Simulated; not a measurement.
# Run report: CH9PSi, molecular dynamics (part 1 of 3)

System: CH9PSi.
Method: RKS PBE-D4/6-31G*.

It belongs to a series of runs on one base structure; here: dynamics from the highest image of the converged band.

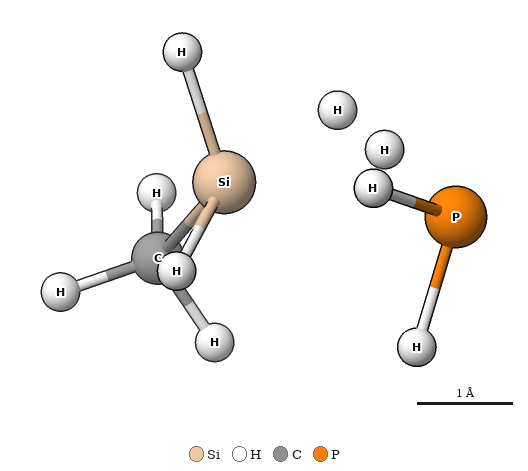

The input geometry (ball-and-stick view, seen at a tilt). Bond lengths as drawn: C–H 1.10 to 1.11 Å, C–Si 1.89 Å, H–P 1.43 Å and H–Si 1.50 to 1.52 Å.

### Input
```yaml
crystal:
  periodic: [false, false, false]
  atoms:
    - { symbol: Si, position_ang: [-0.23832, 0.245827, -0.198409] }
    - { symbol: H, position_ang: [0.094031, 1.096831, 1.278716] }
    - { symbol: C, position_ang: [1.594314, -0.217962, -0.249355] }
    - { symbol: H, position_ang: [1.789514, -1.076887, 0.416851] }
    - { symbol: H, position_ang: [1.848013, -0.541886, -1.275327] }
    - { symbol: H, position_ang: [2.25176, 0.610808, 0.055344] }
    - { symbol: H, position_ang: [-0.70734, 1.54507, -0.774451] }
    - { symbol: H, position_ang: [-0.868667, -0.834852, -1.063706] }
    - { symbol: P, position_ang: [-2.276603, -0.498279, 1.56804] }
    - { symbol: H, position_ang: [-3.011571, -0.3438, 0.347067] }
    - { symbol: H, position_ang: [-1.790023, -1.805143, 1.231566] }
    - { symbol: H, position_ang: [-0.784511, 0.508171, 1.422263] }
basis:
  gaussian: { orbitals: "6-31G*" }
hamiltonian:
  xc: pbe
  dispersion: d4
md:
  timestep: 0.5
  n_steps: 200
  ensemble: nve
  temperature: 300.0
  initial_velocities: maxwell_boltzmann
  seed: 5405
```

Launch command:
```bash
dft run input.yaml --threads 1 --pin off --max-ram 2048MiB --backend cpu --events-out ev --progress --plain --runs-dir out
```

### The program's output
```
Engine: dft, aarch64-unknown-linux-gnu
Functional definition: PBE
  parameter kappa = 0.804
  parameter beta = 0.06672455060314922
  exchange = pbe_x(kappa = kappa, mu = beta*pi^2/3)
  correlation = pbe_c(beta = beta)
995 factors; their error is unknown
mean field evaluation 1: about -18329.4978 eV, gradient 4.8e1 eV
mean field evaluation 2: about -18321.6131 eV, gradient 6.8e1 eV
mean field evaluation 4: about -18335.2341 eV, gradient 3.3e0 eV
mean field evaluation 8: about -18335.2831 eV, gradient 3.2e-1 eV
mean field evaluation 16: about -18335.2187 eV, gradient 1.8e-4 eV
mean field -18335.21871948 eV, -673.8068598834 hartree, gradient 4.6e-5 eV, S^2 0.000000; 0 other end points of the search recorded, 0 dependent functions left out
the calculation of the forces begins
reference -18335.21875343 eV, -673.8068611308 hartree; 22, 22 occupied and 49, 49 virtual orbitals, 995 factors
md step     0: t =     0.00 fs  T =   300.0 K  F+E_penalty+E_count = -18335.45267258 eV  E_kin = 0.387780 eV  conserved = -18335.06489258 eV  (27 SCF iters)
these checks for a lower state are left out or cut short: starts, cluster_reference, orbital_swaps, neighbouring_geometries, increment
995 factors; their error is unknown
mean field -18335.20582999 eV, -673.8063862034 hartree, gradient 1.9e-5 eV, S^2 0.000000; 0 other end points of the search recorded, 0 dependent functions left out
the calculation of the forces begins
reference -18335.20586390 eV, -673.8063874493 hartree; 22, 22 occupied and 49, 49 virtual orbitals, 995 factors
md step     1: t =     0.50 fs  T =   290.1 K  F+E_penalty+E_count = -18335.43973601 eV  E_kin = 0.375008 eV  conserved = -18335.06472829 eV  (30 SCF iters, 3 dispersion substeps)
[... from here on the SCF iterations and repeated set-up lines of each step are left out, up to the last step ...]
md step     2: t =     1.00 fs  T =   262.7 K  F+E_penalty+E_count = -18335.40367686 eV  E_kin = 0.339521 eV  conserved = -18335.06415597 eV  (30 SCF iters, 3 dispersion substeps)
md step     3: t =     1.50 fs  T =   224.6 K  F+E_penalty+E_count = -18335.35367471 eV  E_kin = 0.290344 eV  conserved = -18335.06333060 eV  (30 SCF iters, 3 dispersion substeps)
md step     4: t =     2.00 fs  T =   185.8 K  F+E_penalty+E_count = -18335.30274998 eV  E_kin = 0.240225 eV  conserved = -18335.06252487 eV  (29 SCF iters, 3 dispersion substeps)
md step     5: t =     2.50 fs  T =   155.9 K  F+E_penalty+E_count = -18335.26352281 eV  E_kin = 0.201496 eV  conserved = -18335.06202677 eV  (30 SCF iters, 3 dispersion substeps)
md step     6: t =     3.00 fs  T =   140.7 K  F+E_penalty+E_count = -18335.24381882 eV  E_kin = 0.181827 eV  conserved = -18335.06199138 eV  (30 SCF iters, 3 dispersion substeps)
md step     7: t =     3.50 fs  T =   140.7 K  F+E_penalty+E_count = -18335.24429082 eV  E_kin = 0.181925 eV  conserved = -18335.06236565 eV  (30 SCF iters, 3 dispersion substeps)
md step     8: t =     4.00 fs  T =   151.8 K  F+E_penalty+E_count = -18335.25916920 eV  E_kin = 0.196222 eV  conserved = -18335.06294684 eV  (29 SCF iters, 3 dispersion substeps)
md step     9: t =     4.50 fs  T =   166.9 K  F+E_penalty+E_count = -18335.27930154 eV  E_kin = 0.215787 eV  conserved = -18335.06351418 eV  (30 SCF iters, 3 dispersion substeps)
md step    10: t =     5.00 fs  T =   179.2 K  F+E_penalty+E_count = -18335.29558326 eV  E_kin = 0.231666 eV  conserved = -18335.06391739 eV  (30 SCF iters, 3 dispersion substeps)
md step    11: t =     5.50 fs  T =   183.6 K  F+E_penalty+E_count = -18335.30141912 eV  E_kin = 0.237334 eV  conserved = -18335.06408511 eV  (30 SCF iters, 3 dispersion substeps)
md step    12: t =     6.00 fs  T =   177.9 K  F+E_penalty+E_count = -18335.29396959 eV  E_kin = 0.229971 eV  conserved = -18335.06399881 eV  (29 SCF iters, 3 dispersion substeps)
md step    13: t =     6.50 fs  T =   163.1 K  F+E_penalty+E_count = -18335.27449710 eV  E_kin = 0.210818 eV  conserved = -18335.06367886 eV  (29 SCF iters, 3 dispersion substeps)
md step    14: t =     7.00 fs  T =   143.0 K  F+E_penalty+E_count = -18335.24799802 eV  E_kin = 0.184800 eV  conserved = -18335.06319789 eV  (29 SCF iters, 3 dispersion substeps)
md step    15: t =     7.50 fs  T =   123.2 K  F+E_penalty+E_count = -18335.22197650 eV  E_kin = 0.159285 eV  conserved = -18335.06269145 eV  (30 SCF iters, 3 dispersion substeps)
md step    16: t =     8.00 fs  T =   109.8 K  F+E_penalty+E_count = -18335.20426787 eV  E_kin = 0.141936 eV  conserved = -18335.06233196 eV  (30 SCF iters, 3 dispersion substeps)
md step    17: t =     8.50 fs  T =   106.9 K  F+E_penalty+E_count = -18335.20037333 eV  E_kin = 0.138119 eV  conserved = -18335.06225460 eV  (30 SCF iters, 3 dispersion substeps)
md step    18: t =     9.00 fs  T =   115.2 K  F+E_penalty+E_count = -18335.21140786 eV  E_kin = 0.148923 eV  conserved = -18335.06248450 eV  (28 SCF iters, 3 dispersion substeps)
md step    19: t =     9.50 fs  T =   132.1 K  F+E_penalty+E_count = -18335.23372735 eV  E_kin = 0.170803 eV  conserved = -18335.06292399 eV  (30 SCF iters, 3 dispersion substeps)
md step    20: t =    10.00 fs  T =   152.4 K  F+E_penalty+E_count = -18335.26042855 eV  E_kin = 0.197021 eV  conserved = -18335.06340716 eV  (28 SCF iters, 3 dispersion substeps)
md step    21: t =    10.50 fs  T =   170.3 K  F+E_penalty+E_count = -18335.28392851 eV  E_kin = 0.220157 eV  conserved = -18335.06377146 eV  (29 SCF iters, 3 dispersion substeps)
md step    22: t =    11.00 fs  T =   181.5 K  F+E_penalty+E_count = -18335.29854984 eV  E_kin = 0.234652 eV  conserved = -18335.06389760 eV  (29 SCF iters, 3 dispersion substeps)
md step    23: t =    11.50 fs  T =   184.7 K  F+E_penalty+E_count = -18335.30243713 eV  E_kin = 0.238713 eV  conserved = -18335.06372384 eV  (29 SCF iters, 3 dispersion substeps)
md step    24: t =    12.00 fs  T =   182.0 K  F+E_penalty+E_count = -18335.29850831 eV  E_kin = 0.235243 eV  conserved = -18335.06326516 eV  (29 SCF iters, 3 dispersion substeps)
md step    25: t =    12.50 fs  T =   179.1 K  F+E_penalty+E_count = -18335.29412432 eV  E_kin = 0.231481 eV  conserved = -18335.06264291 eV  (29 SCF iters, 3 dispersion substeps)
md step    26: t =    13.00 fs  T =   183.4 K  F+E_penalty+E_count = -18335.29909178 eV  E_kin = 0.237009 eV  conserved = -18335.06208283 eV  (29 SCF iters, 3 dispersion substeps)
md step    27: t =    13.50 fs  T =   201.4 K  F+E_penalty+E_count = -18335.32214666 eV  E_kin = 0.260315 eV  conserved = -18335.06183120 eV  (28 SCF iters, 3 dispersion substeps)
md step    28: t =    14.00 fs  T =   236.1 K  F+E_penalty+E_count = -18335.36723334 eV  E_kin = 0.305218 eV  conserved = -18335.06201493 eV  (29 SCF iters, 3 dispersion substeps)
md step    29: t =    14.50 fs  T =   285.5 K  F+E_penalty+E_count = -18335.43161633 eV  E_kin = 0.369054 eV  conserved = -18335.06256206 eV  (29 SCF iters, 3 dispersion substeps)
md step    30: t =    15.00 fs  T =   343.3 K  F+E_penalty+E_count = -18335.50697823 eV  E_kin = 0.443724 eV  conserved = -18335.06325462 eV  (29 SCF iters, 3 dispersion substeps)
md step    31: t =    15.50 fs  T =   401.4 K  F+E_penalty+E_count = -18335.58271840 eV  E_kin = 0.518847 eV  conserved = -18335.06387155 eV  (28 SCF iters, 3 dispersion substeps)
md step    32: t =    16.00 fs  T =   452.7 K  F+E_penalty+E_count = -18335.64943373 eV  E_kin = 0.585147 eV  conserved = -18335.06428666 eV  (28 SCF iters, 3 dispersion substeps)
md step    33: t =    16.50 fs  T =   492.5 K  F+E_penalty+E_count = -18335.70104910 eV  E_kin = 0.636568 eV  conserved = -18335.06448121 eV  (27 SCF iters, 3 dispersion substeps)
md step    34: t =    17.00 fs  T =   518.9 K  F+E_penalty+E_count = -18335.73528831 eV  E_kin = 0.670778 eV  conserved = -18335.06450982 eV  (26 SCF iters, 3 dispersion substeps)
md step    35: t =    17.50 fs  T =   532.6 K  F+E_penalty+E_count = -18335.75294550 eV  E_kin = 0.688483 eV  conserved = -18335.06446220 eV  (27 SCF iters, 3 dispersion substeps)
md step    36: t =    18.00 fs  T =   535.4 K  F+E_penalty+E_count = -18335.75652691 eV  E_kin = 0.692098 eV  conserved = -18335.06442887 eV  (27 SCF iters, 3 dispersion substeps)
md step    37: t =    18.50 fs  T =   529.5 K  F+E_penalty+E_count = -18335.74881947 eV  E_kin = 0.684369 eV  conserved = -18335.06445039 eV  (27 SCF iters, 3 dispersion substeps)
md step    38: t =    19.00 fs  T =   516.6 K  F+E_penalty+E_count = -18335.73219603 eV  E_kin = 0.667746 eV  conserved = -18335.06444955 eV  (26 SCF iters, 3 dispersion substeps)
md step    39: t =    19.50 fs  T =   499.3 K  F+E_penalty+E_count = -18335.70960350 eV  E_kin = 0.645374 eV  conserved = -18335.06422940 eV  (26 SCF iters, 3 dispersion substeps)
md step    40: t =    20.00 fs  T =   482.4 K  F+E_penalty+E_count = -18335.68713071 eV  E_kin = 0.623491 eV  conserved = -18335.06363940 eV  (26 SCF iters, 3 dispersion substeps)
md step    41: t =    20.50 fs  T =   474.1 K  F+E_penalty+E_count = -18335.67570407 eV  E_kin = 0.612858 eV  conserved = -18335.06284618 eV  (26 SCF iters, 3 dispersion substeps)
md step    42: t =    21.00 fs  T =   484.2 K  F+E_penalty+E_count = -18335.68825772 eV  E_kin = 0.625876 eV  conserved = -18335.06238204 eV  (27 SCF iters, 3 dispersion substeps)
md step    43: t =    21.50 fs  T =   517.7 K  F+E_penalty+E_count = -18335.73194985 eV  E_kin = 0.669192 eV  conserved = -18335.06275750 eV  (27 SCF iters, 3 dispersion substeps)
md step    44: t =    22.00 fs  T =   570.3 K  F+E_penalty+E_count = -18335.80105819 eV  E_kin = 0.737133 eV  conserved = -18335.06392492 eV  (28 SCF iters, 3 dispersion substeps)
md step    45: t =    22.50 fs  T =   628.7 K  F+E_penalty+E_count = -18335.87788667 eV  E_kin = 0.812658 eV  conserved = -18335.06522916 eV  (28 SCF iters, 3 dispersion substeps)
md step    46: t =    23.00 fs  T =   678.0 K  F+E_penalty+E_count = -18335.94230136 eV  E_kin = 0.876369 eV  conserved = -18335.06593280 eV  (27 SCF iters, 3 dispersion substeps)
md step    47: t =    23.50 fs  T =   709.3 K  F+E_penalty+E_count = -18335.98258136 eV  E_kin = 0.916832 eV  conserved = -18335.06574976 eV  (27 SCF iters, 3 dispersion substeps)
md step    48: t =    24.00 fs  T =   723.3 K  F+E_penalty+E_count = -18335.99991509 eV  E_kin = 0.934972 eV  conserved = -18335.06494269 eV  (27 SCF iters, 3 dispersion substeps)
md step    49: t =    24.50 fs  T =   727.9 K  F+E_penalty+E_count = -18336.00488379 eV  E_kin = 0.940841 eV  conserved = -18335.06404261 eV  (28 SCF iters, 3 dispersion substeps)
md step    50: t =    25.00 fs  T =   732.1 K  F+E_penalty+E_count = -18336.00980397 eV  E_kin = 0.946315 eV  conserved = -18335.06348898 eV  (28 SCF iters, 3 dispersion substeps)
md step    51: t =    25.50 fs  T =   741.7 K  F+E_penalty+E_count = -18336.02219487 eV  E_kin = 0.958775 eV  conserved = -18335.06341969 eV  (27 SCF iters, 3 dispersion substeps)
md step    52: t =    26.00 fs  T =   757.3 K  F+E_penalty+E_count = -18336.04257576 eV  E_kin = 0.978892 eV  conserved = -18335.06368407 eV  (28 SCF iters, 3 dispersion substeps)
md step    53: t =    26.50 fs  T =   775.6 K  F+E_penalty+E_count = -18336.06654172 eV  E_kin = 1.002533 eV  conserved = -18335.06400848 eV  (28 SCF iters, 3 dispersion substeps)
md step    54: t =    27.00 fs  T =   792.7 K  F+E_penalty+E_count = -18336.08880375 eV  E_kin = 1.024643 eV  conserved = -18335.06416066 eV  (28 SCF iters, 3 dispersion substeps)
md step    55: t =    27.50 fs  T =   806.7 K  F+E_penalty+E_count = -18336.10672811 eV  E_kin = 1.042698 eV  conserved = -18335.06403016 eV  (28 SCF iters, 3 dispersion substeps)
md step    56: t =    28.00 fs  T =   818.9 K  F+E_penalty+E_count = -18336.12208745 eV  E_kin = 1.058456 eV  conserved = -18335.06363126 eV  (28 SCF iters, 3 dispersion substeps)
md step    57: t =    28.50 fs  T =   833.8 K  F+E_penalty+E_count = -18336.14086274 eV  E_kin = 1.077781 eV  conserved = -18335.06308170 eV  (27 SCF iters, 3 dispersion substeps)
md step    58: t =    29.00 fs  T =   857.8 K  F+E_penalty+E_count = -18336.17139505 eV  E_kin = 1.108821 eV  conserved = -18335.06257435 eV  (28 SCF iters, 3 dispersion substeps)
md step    59: t =    29.50 fs  T =   896.7 K  F+E_penalty+E_count = -18336.22137402 eV  E_kin = 1.159049 eV  conserved = -18335.06232467 eV  (28 SCF iters, 3 dispersion substeps)
md step    60: t =    30.00 fs  T =   953.1 K  F+E_penalty+E_count = -18336.29451178 eV  E_kin = 1.232017 eV  conserved = -18335.06249477 eV  (28 SCF iters, 3 dispersion substeps)
md step    61: t =    30.50 fs  T =  1025.1 K  F+E_penalty+E_count = -18336.38810707 eV  E_kin = 1.324986 eV  conserved = -18335.06312115 eV  (28 SCF iters, 3 dispersion substeps)
md step    62: t =    31.00 fs  T =  1105.1 K  F+E_penalty+E_count = -18336.49255763 eV  E_kin = 1.428462 eV  conserved = -18335.06409514 eV  (28 SCF iters, 3 dispersion substeps)
md step    63: t =    31.50 fs  T =  1182.0 K  F+E_penalty+E_count = -18336.59309467 eV  E_kin = 1.527895 eV  conserved = -18335.06519982 eV  (26 SCF iters, 3 dispersion substeps)
md step    64: t =    32.00 fs  T =  1243.3 K  F+E_penalty+E_count = -18336.67323540 eV  E_kin = 1.607082 eV  conserved = -18335.06615338 eV  (26 SCF iters, 3 dispersion substeps)
md step    65: t =    32.50 fs  T =  1278.5 K  F+E_penalty+E_count = -18336.71925784 eV  E_kin = 1.652616 eV  conserved = -18335.06664140 eV  (26 SCF iters, 3 dispersion substeps)
md step    66: t =    33.00 fs  T =  1283.2 K  F+E_penalty+E_count = -18336.72506220 eV  E_kin = 1.658685 eV  conserved = -18335.06637707 eV  (26 SCF iters, 3 dispersion substeps)
md step    67: t =    33.50 fs  T =  1261.9 K  F+E_penalty+E_count = -18336.69634690 eV  E_kin = 1.631101 eV  conserved = -18335.06524639 eV  (26 SCF iters, 3 dispersion substeps)
md step    68: t =    34.00 fs  T =  1228.8 K  F+E_penalty+E_count = -18336.65189266 eV  E_kin = 1.588389 eV  conserved = -18335.06350342 eV  (26 SCF iters, 3 dispersion substeps)
md step    69: t =    34.50 fs  T =  1204.9 K  F+E_penalty+E_count = -18336.61927803 eV  E_kin = 1.557461 eV  conserved = -18335.06181660 eV  (27 SCF iters, 3 dispersion substeps)
md step    70: t =    35.00 fs  T =  1209.7 K  F+E_penalty+E_count = -18336.62469076 eV  E_kin = 1.563718 eV  conserved = -18335.06097324 eV  (27 SCF iters, 3 dispersion substeps)
md step    71: t =    35.50 fs  T =  1253.2 K  F+E_penalty+E_count = -18336.68122980 eV  E_kin = 1.619841 eV  conserved = -18335.06138876 eV  (27 SCF iters, 3 dispersion substeps)
md step    72: t =    36.00 fs  T =  1330.5 K  F+E_penalty+E_count = -18336.78269896 eV  E_kin = 1.719850 eV  conserved = -18335.06284895 eV  (27 SCF iters, 3 dispersion substeps)
md step    73: t =    36.50 fs  T =  1425.0 K  F+E_penalty+E_count = -18336.90662718 eV  E_kin = 1.841927 eV  conserved = -18335.06469972 eV  (26 SCF iters, 3 dispersion substeps)
md step    74: t =    37.00 fs  T =  1514.5 K  F+E_penalty+E_count = -18337.02392755 eV  E_kin = 1.957669 eV  conserved = -18335.06625835 eV  (27 SCF iters, 3 dispersion substeps)
md step    75: t =    37.50 fs  T =  1580.0 K  F+E_penalty+E_count = -18337.10935507 eV  E_kin = 2.042261 eV  conserved = -18335.06709409 eV  (27 SCF iters, 3 dispersion substeps)
md step    76: t =    38.00 fs  T =  1610.2 K  F+E_penalty+E_count = -18337.14847193 eV  E_kin = 2.081392 eV  conserved = -18335.06708028 eV  (27 SCF iters, 3 dispersion substeps)
md step    77: t =    38.50 fs  T =  1604.3 K  F+E_penalty+E_count = -18337.14003402 eV  E_kin = 2.073716 eV  conserved = -18335.06631769 eV  (27 SCF iters, 3 dispersion substeps)
md step    78: t =    39.00 fs  T =  1570.2 K  F+E_penalty+E_count = -18337.09471043 eV  E_kin = 2.029659 eV  conserved = -18335.06505169 eV  (25 SCF iters, 3 dispersion substeps)
md step    79: t =    39.50 fs  T =  1522.3 K  F+E_penalty+E_count = -18337.03135355 eV  E_kin = 1.967738 eV  conserved = -18335.06361547 eV  (26 SCF iters, 3 dispersion substeps)
md step    80: t =    40.00 fs  T =  1477.2 K  F+E_penalty+E_count = -18336.97178301 eV  E_kin = 1.909413 eV  conserved = -18335.06236972 eV  (27 SCF iters, 3 dispersion substeps)
md step    81: t =    40.50 fs  T =  1449.4 K  F+E_penalty+E_count = -18336.93510852 eV  E_kin = 1.873493 eV  conserved = -18335.06161522 eV  (27 SCF iters, 3 dispersion substeps)
md step    82: t =    41.00 fs  T =  1447.9 K  F+E_penalty+E_count = -18336.93302859 eV  E_kin = 1.871545 eV  conserved = -18335.06148317 eV  (26 SCF iters, 3 dispersion substeps)
md step    83: t =    41.50 fs  T =  1474.4 K  F+E_penalty+E_count = -18336.96771604 eV  E_kin = 1.905827 eV  conserved = -18335.06188904 eV  (27 SCF iters, 3 dispersion substeps)
md step    84: t =    42.00 fs  T =  1524.4 K  F+E_penalty+E_count = -18337.03297296 eV  E_kin = 1.970376 eV  conserved = -18335.06259662 eV  (27 SCF iters, 3 dispersion substeps)
md step    85: t =    42.50 fs  T =  1589.3 K  F+E_penalty+E_count = -18337.11772285 eV  E_kin = 2.054371 eV  conserved = -18335.06335151 eV  (28 SCF iters, 3 dispersion substeps)
md step    86: t =    43.00 fs  T =  1660.1 K  F+E_penalty+E_count = -18337.20989353 eV  E_kin = 2.145905 eV  conserved = -18335.06398813 eV  (28 SCF iters, 3 dispersion substeps)
md step    87: t =    43.50 fs  T =  1728.8 K  F+E_penalty+E_count = -18337.29910504 eV  E_kin = 2.234658 eV  conserved = -18335.06444754 eV  (27 SCF iters, 3 dispersion substeps)
md step    88: t =    44.00 fs  T =  1789.5 K  F+E_penalty+E_count = -18337.37778488 eV  E_kin = 2.313048 eV  conserved = -18335.06473709 eV  (28 SCF iters, 3 dispersion substeps)
md step    89: t =    44.50 fs  T =  1838.4 K  F+E_penalty+E_count = -18337.44124741 eV  E_kin = 2.376367 eV  conserved = -18335.06488049 eV  (27 SCF iters, 3 dispersion substeps)
md step    90: t =    45.00 fs  T =  1874.1 K  F+E_penalty+E_count = -18337.48742260 eV  E_kin = 2.422520 eV  conserved = -18335.06490240 eV  (28 SCF iters, 3 dispersion substeps)
md step    91: t =    45.50 fs  T =  1896.6 K  F+E_penalty+E_count = -18337.51645901 eV  E_kin = 2.451609 eV  conserved = -18335.06484981 eV  (27 SCF iters, 3 dispersion substeps)
md step    92: t =    46.00 fs  T =  1907.1 K  F+E_penalty+E_count = -18337.52994194 eV  E_kin = 2.465134 eV  conserved = -18335.06480842 eV  (27 SCF iters, 3 dispersion substeps)
md step    93: t =    46.50 fs  T =  1906.8 K  F+E_penalty+E_count = -18337.52956778 eV  E_kin = 2.464711 eV  conserved = -18335.06485719 eV  (26 SCF iters, 3 dispersion substeps)
md step    94: t =    47.00 fs  T =  1896.2 K  F+E_penalty+E_count = -18337.51598423 eV  E_kin = 2.451022 eV  conserved = -18335.06496264 eV  (27 SCF iters, 3 dispersion substeps)
md step    95: t =    47.50 fs  T =  1875.6 K  F+E_penalty+E_count = -18337.48930373 eV  E_kin = 2.424388 eV  conserved = -18335.06491595 eV  (27 SCF iters, 3 dispersion substeps)
md step    96: t =    48.00 fs  T =  1847.1 K  F+E_penalty+E_count = -18337.45201451 eV  E_kin = 2.387545 eV  conserved = -18335.06446937 eV  (27 SCF iters, 3 dispersion substeps)
md step    97: t =    48.50 fs  T =  1817.0 K  F+E_penalty+E_count = -18337.41225944 eV  E_kin = 2.348638 eV  conserved = -18335.06362137 eV  (24 SCF iters, 3 dispersion substeps)
md step    98: t =    49.00 fs  T =  1795.4 K  F+E_penalty+E_count = -18337.38351813 eV  E_kin = 2.320761 eV  conserved = -18335.06275712 eV  (26 SCF iters, 3 dispersion substeps)
md step    99: t =    49.50 fs  T =  1792.1 K  F+E_penalty+E_count = -18337.37892003 eV  E_kin = 2.316521 eV  conserved = -18335.06239925 eV  (27 SCF iters, 3 dispersion substeps)
md step   100: t =    50.00 fs  T =  1811.1 K  F+E_penalty+E_count = -18337.40375093 eV  E_kin = 2.340985 eV  conserved = -18335.06276543 eV  (27 SCF iters, 3 dispersion substeps)
md step   101: t =    50.50 fs  T =  1848.0 K  F+E_penalty+E_count = -18337.45228304 eV  E_kin = 2.388672 eV  conserved = -18335.06361071 eV  (27 SCF iters, 3 dispersion substeps)
md step   102: t =    51.00 fs  T =  1892.8 K  F+E_penalty+E_count = -18337.51116814 eV  E_kin = 2.446665 eV  conserved = -18335.06450272 eV  (27 SCF iters, 3 dispersion substeps)
```

The PBE-D4/6-31G* dynamics run behind this (12 atoms in its input) took 6.7 min of wall time on one thread of Arm Neoverse V2, with a peak memory of 0.12 GiB. The host was shared with other jobs. The program was a development build.
